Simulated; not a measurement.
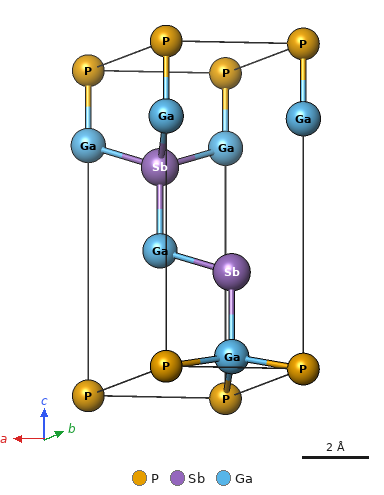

This ball-and-stick model is shown from a general direction. Lines trace the edges of the conventional unit cell.

Ga$_{3}$Sb$_{2}$P, space group P3m1 (No. 156), a = 4.19 Å, b = 4.19 Å, c = 10.24 Å, α = 90.00°, β = 90.00°, γ = 120.00°.

Electronic-structure method: difference of finished runs, DFT, PBE with spin-orbit coupling, plane waves, PAW. Parameters: E_cut = 420 eV.

Question: Classify it as metallic or gapped, with the value.

Answer: A semiconductor at this level, with a gap of 0.05 eV.

The initial geometry was a structure type filled with these elements by a generator (whether the compound takes this form wasn't checked). Earlier steps of the study may have refined or changed the cell and positions. A calculation with the program used it as input.
